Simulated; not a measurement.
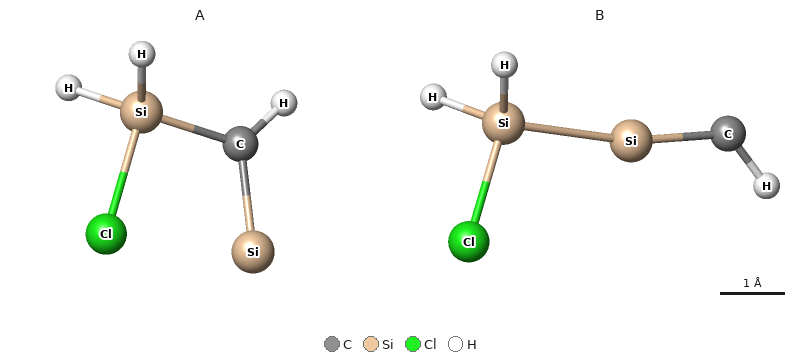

Two geometries of CH₃ClSi₂, drawn at one scale. One is the start of a relaxation, the other its converged end. A ball-and-stick model, seen at a tilt.

The calculation used an electronic-structure code, RKS PBE0-D4/def2-TZVP. Settings: force threshold 0.005 eV/Å; at most 200 steps.

Which geometry has the lower energy?

Structure A is the relaxed one. The largest move after the best rigid fit is that of an H atom, 1.90 Å. Largest moves by element: H 1.90 Å, Si 1.79 Å, C 1.54 Å, Cl 0.68 Å. Near-neighbour distances that change, for instance: C–Si 3.959 → 1.790 Å, Cl–Si 3.487 → 2.616 Å, Si–Si 2.273 → 2.833 Å, Cl–Si 2.071 → 2.141 Å. New bonds form: C–Si (3.96 → 1.79 Å). Over 24 geometry steps the energy falls by 257.2 kJ/mol. Largest force component: 2.6 eV/Å at the start, 0.0033 eV/Å at the end. Cost: 100 s on 2 threads of Arm Neoverse V2, with other jobs on the host.
